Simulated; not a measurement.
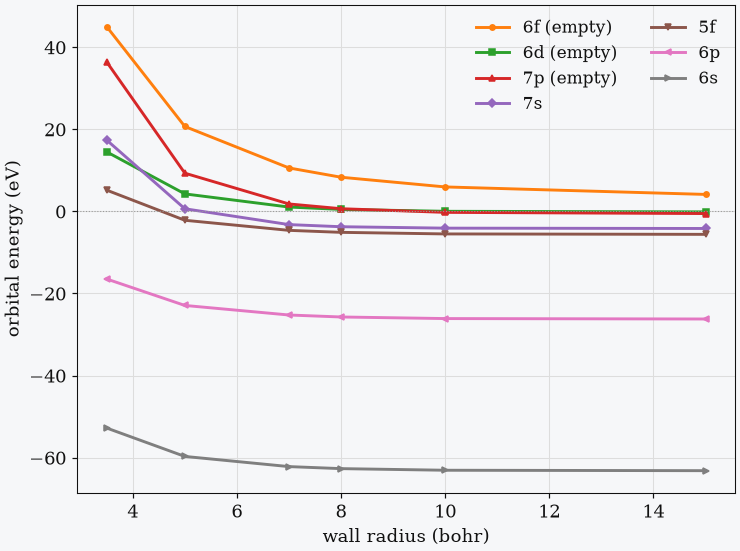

Atomic mendelevium (Md) in the configuration [Rn] 5f13 7s2. It is put inside a hard spherical wall of varying radius. Computed with the in-house radial solver: scalar-relativistic Kohn-Sham, r2SCAN, spin-unpolarised, spherical densities, finite nucleus. The plot shows the outer orbital energies.

Describe the level shifts under confinement.

The levels rise as the wall closes in: 7s goes from −4.17 eV at 15 bohr to 17.4 eV at 3.5 bohr and passes zero between 7 and 5 bohr. On compression 6d drops below 7p between 10 and 8 bohr and 6d drops below 7s between 5 and 3.5 bohr; in each crossing pair the level of higher l rises less. The fastest to rise is 6f (by 40.9 eV), the slowest 6p (by 9.74 eV): the wall presses hardest on the most extended orbitals.

Cost: 6 timed runs behind this took 0.15 to 0.17 s of wall time each (median 0.17 s), on one thread of Arm Neoverse V2. The hosts were shared, so the times are rough.
